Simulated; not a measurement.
## Run report: WSe3, single-point calculation

The run: single-point calculation of WSe3 (8 atoms in the cell). Method and program: DFT PBEsol, scalar-relativistic, plane waves, PAW, no spin polarisation.

Figures and captions count atoms from 1; the log counts them from 0 in places.

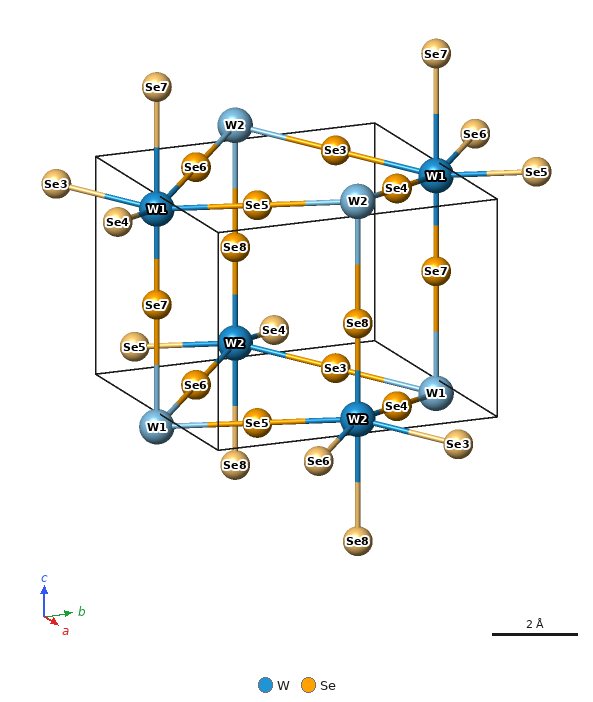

**Figure 1.** The input geometry (ball-and-stick view of the cell of the calculation, seen slightly off an axis; neighbours outside the cell are drawn fainter; atoms are numbered from 1 in the order of the input). An atom can appear more than once, as a periodic image.

Input
```yaml
crystal:
  lattice:
    - [7.212216, 0.0, 0.0]
    - [0.0, 7.212216, 0.0]
    - [0.0, 0.0, 5.351328]
  atoms:
    - { symbol: W, position: [0.5, 0.0, 0.9336] }
    - { symbol: W, position: [0.0, 0.5, 0.0664] }
    - { symbol: Se, position: [0.25, 0.75, 0.0] }
    - { symbol: Se, position: [0.75, 0.75, 0.0] }
    - { symbol: Se, position: [0.75, 0.25, 0.0] }
    - { symbol: Se, position: [0.25, 0.25, 0.0] }
    - { symbol: Se, position: [0.5, 0.0, 0.494] }
    - { symbol: Se, position: [0.0, 0.5, 0.506] }
basis:
  ecutwfc: 420
kpoints:
  mp_grid: { grid: [4, 4, 4] }
hamiltonian:
  xc: pbesol
scf:
  occupations: { method: gaussian, width: 0.1 }
output:
  forces: true
  stress: true
  eigenvalues: true
```

Machine: 4 threads of AMD EPYC (Zen 3), 144 GiB of memory available, shared host.

Launched with:
```bash
dft run input.yaml --threads 4 --pin off --max-ram 12288MiB --backend cpu --events-out ev --progress --plain --runs-dir out
```

The program's output
```
Engine: dft, x86_64-unknown-linux-gnu
Pseudopotentials: kind: paw
Pseudopotential: W, paw, valence charge 14, recommended cutoff 420 eV (normal), W.paw
Pseudopotential: Se, paw, valence charge 16, recommended cutoff 420 eV (normal), Se.paw
Functional definition: PBEsol
  exchange = pbesol_x
  correlation = pbesol_c
Crystal: 8 atoms, lattice volume = 278.355 Å³
Basis set: ecut = 420 eV, 5369 PW (Γ), exchange–correlation on 100×100×72 points (8 copies of the dense FFT grid, shifted against one another)
Bands: 75, of which v1, the nominal top of the filled ones, is band 62 counted from 1 (61 counted from 0)
Symmetry: 16 space group operations
Space group: P4/nmm (ITA 129), of the structure as read, at distance tolerance 6.5e-5 Å
k-points: 18 of 64
Non-local potential: W, projectors of the file, l = 0: 3, l = 1: 2, l = 2: 2, l = 3: 1
Non-local potential: Se, projectors of the file, l = 0: 2, l = 1: 2, l = 2: 3, l = 3: 1
PAW form: soft (Blöchl's): semilocal exchange-correlation on the pseudo side does not see the compensation charge
PAW frozen core: W, regenerated for the run's functional, and the local potential with it (the file was generated under x = pbe(κ = 0.804, μ = 0.2195149727645171), c = pbe(β = 0.06672455060314922))
PAW frozen core: Se, regenerated for the run's functional, and the local potential with it (the file was generated under x = pbe(κ = 0.804, μ = 0.2195149727645171), c = pbe(β = 0.06672455060314922))
PAW one-centre angular grid: W, 590 points (default); XC on 64 Gauss nodes
PAW one-centre angular grid: Se, 590 points (default); XC on 64 Gauss nodes
Initial density: superposition of atomic densities (neutral atoms: chi_scale 0, normalization atom), corrected by the library's trained network
Initial wavefunctions: pseudopotential atomic-orbital guess
Functional: x = pbesol(κ = 0.804, μ = 0.12345679012345678), c = pbesol(β = 0.046)
SCF iter   1: F=—  HF=-53055.290679 eV  |F-HF|=—  |Δ(HF+E_count)|=         —  Δρ=6.22e-3  dr2=2.26e-1  ethr=1.77e-3  ⟨swp⟩=6.2  Hψ=4823  notcnv=0  defer=2
preconditioner: auto → LDOS  [insulator: Δε(μ)=0.098 eV  Ē_g=7.626 eV  σ=0.100 eV  W_gap=0.50  n_scr=64 (ndim 8)  ℏωp=15.4 eV  f_vac=0.272  D(μ)=5.23/eV (n_scr^D=30)  ε∞_Penn≈5.1  β→1.0]
SCF iter   2: F=—  HF=-53055.282506 eV  |F-HF|=—  |Δ(HF+E_count)|=   8.17e-3  Δρ=3.85e-3  dr2=1.01e-1  ethr=1.83e-4  ⟨swp⟩=2.0  Hψ=2057  notcnv=0  defer=67
SCF iter   3: F=—  HF=-53055.269234 eV  |F-HF|=—  |Δ(HF+E_count)|=   1.33e-2  Δρ=5.74e-4  dr2=1.77e-3  ethr=8.13e-5  ⟨swp⟩=2.2  Hψ=1692  notcnv=0  defer=67
SCF iter   4: F=—  HF=-53055.269089 eV  |F-HF|=—  |Δ(HF+E_count)|=   1.46e-4  Δρ=9.22e-5  dr2=3.05e-5  ethr=1.43e-6  ⟨swp⟩=2.4  Hψ=2219  notcnv=0  defer=67
SCF iter   5: F=—  HF=-53055.268836 eV  |F-HF|=—  |Δ(HF+E_count)|=   2.53e-4  Δρ=1.94e-5  dr2=1.60e-6  ethr=2.46e-8  ⟨swp⟩=2.6  Hψ=2437  notcnv=0  defer=67
SCF iter   6: F=—  HF=-53055.268836 eV  |F-HF|=—  |Δ(HF+E_count)|=   5.25e-7  Δρ=5.09e-6  dr2=6.37e-8  ethr=8.06e-11  ⟨swp⟩=10.8  Hψ=6444  notcnv=0
SCF iter   7: F=-53055.268837 eV  HF=-53055.268837 eV  |F-HF|=1.70e-9  |Δ(HF+E_count)|=   3.95e-8  Δρ=1.45e-6  dr2=7.18e-9  ethr=5.14e-11  ⟨swp⟩=5.0  Hψ=5029  notcnv=0
SCF 1 converged in 7 iterations: F = -53055.268837 eV  dr2 = 7.18e-9
  greatest PAW one-centre occupation: 1.000 electrons in one spin orbital (limit 2), on the Se atom at site 7 (counted from 0), in its partial waves of l = 2
```

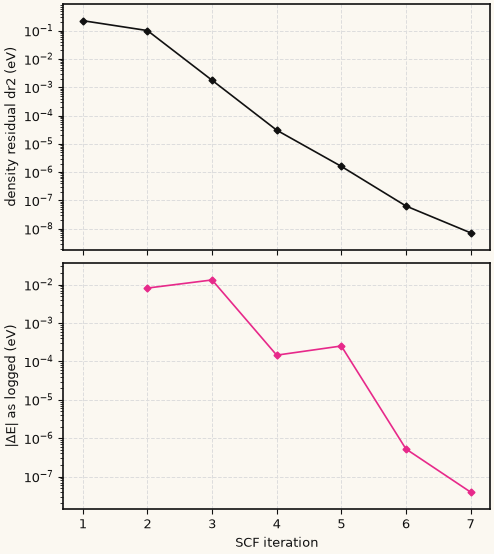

**Figure 2.** Convergence of the self-consistent field: density residual dr2 and size of the energy change against the SCF iteration. The residual falls at every step.

```
SCF converged after 7 iterations
Free energy (F): -53055.268837 eV
Harris-Foulkes:  -53055.268837 eV  (|F-HF|=1.70e-9)
Internal energy: -53055.237055 eV  (E = F + TS)
E sigma→0 (E₀):  -53055.252946 eV
Entropy (-TS):   -0.031782 eV (-3.973 meV/atom)
Fermi energy:    4.770760 eV
--- Per-component energies (eV) ---
  E_band       = -3283.262385
  E_kinetic    = 1586.643977
  E_local      = -21591.103837  (includes V_loc(G=0)·N_el)
  E_nonlocal   = -3546.419673
  E_hartree    = 10131.844244
  E_xc         = -1134.290834
  E_vxc        = -1044.592099  (∫ρ·V_xc dr)
  E_paw        = -28080.970829  (= ΣΔE_a)
  E_vpaw       = 1048.523759  (= ΣTr[D̂ρ^β])
  E_aug_tail   = -0.003658  (compensation charges beyond the density's cutoff)
  E_ewald      = -10427.430730
  E_core_change = 6.494287  (= ΣΔE_core)
  E_smearing   = -0.031782  (= −TS)
  E_closure    = -0.000000  (closes the sum)
  Σ components = -53055.268837   (vs F -53055.268837, Δ=0.00e0)
--- Forces (eV/Å), atoms counted from 1 ---
  atom   1  W     -0.00000000     0.00000000    -0.52536239
  atom   2  W      0.00000000     0.00000000     0.52536239
  atom   3  Se    -0.00000000    -0.00000000     0.00000000
  atom   4  Se    -0.00000000    -0.00000000    -0.00000000
  atom   5  Se    -0.00000000    -0.00000000    -0.00000000
  atom   6  Se    -0.00000000    -0.00000000     0.00000000
  atom   7  Se    -0.00000000     0.00000000     0.81128550
  atom   8  Se     0.00000000     0.00000000    -0.81128550
  max |Σ_I F_I| component: 1.11e-16 eV/Å
--- Stress (GPa, compression-positive) ---
       -8.982941      -0.000000      -0.000000
       -0.000000      -8.982941      -0.000000
       -0.000000      -0.000000      -5.955800
  P = ⅓ Tr σ = -7.9739 GPa (-79.739 kbar)
--- Band table (eV; the first three rows and the last of 18) ---
  k-point 0: bands = ["-70.3883", "-70.3883", "-42.8377", "-42.8377", "-42.8231", "-42.8231", "-42.8215", "-42.8213", "-42.8174", "-42.8174", "-42.8174", "-42.8174", "-42.8148", "-42.8148", "-42.8148", "-42.8148", "-42.8065", "-42.8056", "-42.8056", "-42.8046", "-42.7778", "-42.7777", "-42.7777", "-42.7775", "-42.7597", "-42.7596", "-42.7596", "-42.7595", "-42.7549", "-42.7547", "-42.7547", "-42.7543", "-34.5589", "-34.5589", "-34.5558", "-34.5558", "-34.5523", "-34.5518", "-8.6795", "-7.9097", "-7.5609", "-7.5528", "-7.5528", "-7.5084", "-1.1771", "0.1291", "0.7074", "1.0734", "1.0734", "1.1631", "1.9374", "1.9683", "1.9683", "2.5387", "2.5387", "3.5329", "3.5773", "3.6810", "3.6810", "3.9761", "4.1894", "4.1894", "4.3522", "4.3522", "4.8722", "5.1325", "5.2135", "6.0556", "6.1683", "6.6689", "6.6689", "6.9274", "9.1231", "10.9697", "11.4781"]
  k-point 1: bands = ["-70.3883", "-70.3883", "-42.8382", "-42.8381", "-42.8232", "-42.8232", "-42.8215", "-42.8213", "-42.8174", "-42.8174", "-42.8174", "-42.8174", "-42.8148", "-42.8148", "-42.8148", "-42.8148", "-42.8065", "-42.8056", "-42.8056", "-42.8046", "-42.7778", "-42.7777", "-42.7777", "-42.7775", "-42.7597", "-42.7596", "-42.7596", "-42.7595", "-42.7549", "-42.7547", "-42.7547", "-42.7543", "-34.5589", "-34.5589", "-34.5558", "-34.5558", "-34.5516", "-34.5511", "-8.5511", "-7.7639", "-7.5958", "-7.5453", "-7.5453", "-7.5043", "-1.4017", "0.1302", "0.4741", "0.7261", "0.8509", "0.9822", "0.9822", "1.5205", "1.5205", "2.3728", "2.3728", "3.1142", "3.5819", "3.8559", "4.1786", "4.1786", "4.2516", "4.2516", "5.1304", "5.1525", "5.1525", "5.2181", "5.7706", "6.0628", "6.4836", "6.4836", "7.5038", "8.4550", "9.9934", "10.0737", "10.9701"]
  k-point 2: bands = ["-70.3883", "-70.3883", "-42.8386", "-42.8385", "-42.8232", "-42.8232", "-42.8214", "-42.8213", "-42.8174", "-42.8174", "-42.8173", "-42.8173", "-42.8148", "-42.8148", "-42.8148", "-42.8148", "-42.8065", "-42.8056", "-42.8056", "-42.8046", "-42.7778", "-42.7777", "-42.7777", "-42.7775", "-42.7597", "-42.7596", "-42.7596", "-42.7595", "-42.7549", "-42.7547", "-42.7547", "-42.7543", "-34.5588", "-34.5588", "-34.5557", "-34.5557", "-34.5510", "-34.5504", "-8.4008", "-7.6487", "-7.6024", "-7.5376", "-7.5376", "-7.5003", "-1.7271", "-0.0682", "0.1313", "0.2692", "0.7451", "0.7791", "0.7791", "1.5142", "1.5142", "2.0165", "2.0165", "2.8691", "3.5864", "3.7441", "4.1964", "4.1964", "4.9681", "4.9681", "5.1282", "5.2226", "5.8603", "5.8603", "5.9177", "6.0707", "6.2041", "6.2041", "9.5373", "9.9235", "10.0364", "10.7978", "10.7978"]
  k-point 17: bands = ["-70.3883", "-70.3883", "-42.8386", "-42.8386", "-42.8232", "-42.8232", "-42.8214", "-42.8214", "-42.8174", "-42.8174", "-42.8173", "-42.8173", "-42.8148", "-42.8148", "-42.8148", "-42.8148", "-42.8056", "-42.8056", "-42.8056", "-42.8056", "-42.7777", "-42.7777", "-42.7776", "-42.7776", "-42.7596", "-42.7596", "-42.7596", "-42.7596", "-42.7547", "-42.7547", "-42.7546", "-42.7546", "-34.5586", "-34.5586", "-34.5559", "-34.5559", "-34.5507", "-34.5507", "-7.9797", "-7.9797", "-7.6249", "-7.6249", "-7.5649", "-7.5649", "-0.9242", "-0.9242", "0.2701", "0.2701", "0.7952", "0.7952", "1.8940", "1.8940", "1.9603", "1.9603", "2.0457", "2.0457", "3.1618", "3.1618", "3.2929", "3.2929", "4.9460", "4.9460", "5.4695", "5.4695", "5.8804", "5.8804", "6.0286", "6.0286", "6.1494", "6.1494", "9.9183", "9.9183", "11.6228", "11.6228", "11.9372"]
```

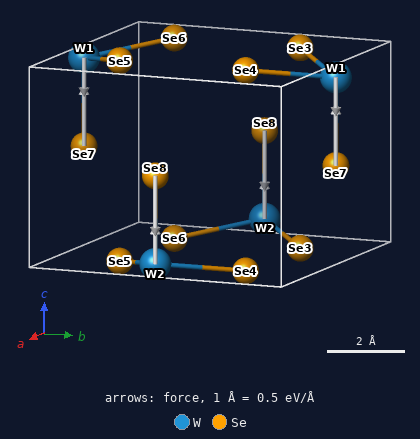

**Figure 3.** Forces on the atoms as white arrows (ball-and-stick view of the cell of the calculation, seen slightly off an axis; atoms are numbered from 1 in the order of the input). The largest act on Se7, Se8 (0.81 eV/Å); W1, W2 (0.53 eV/Å). The geometry is not a stationary point of this energy.

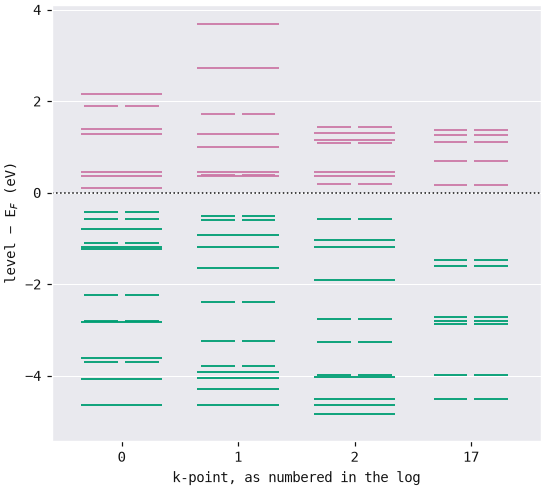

**Figure 4.** Kohn–Sham levels near the Fermi level (dotted) at the few k-points that the log prints; levels within 0.02 eV of each other stand side by side. The system is metallic on the full mesh.

Key numbers

| quantity | value |
| --- | --- |
| outcome | converged |
| space group (tolerance 0.01 Å) | P4/nmm (129) |
| electrons treated | 124 |
| free energy | −53055.2688 eV |
| Fermi energy | 4.771 eV |
| gap on the k-point mesh | none (metallic) |
| pressure | −7.97 GPa |
| largest force (length of the vector) | 0.811 eV/Å |
| wall time | 7.6 s (CPU time 28 s) |
| peak memory | 0.95 GiB |

Notes

Spin–orbit coupling is left out, which matters for W. The cell is under a tension of 8.0 GPa at this level, so it is not at its equilibrium volume.
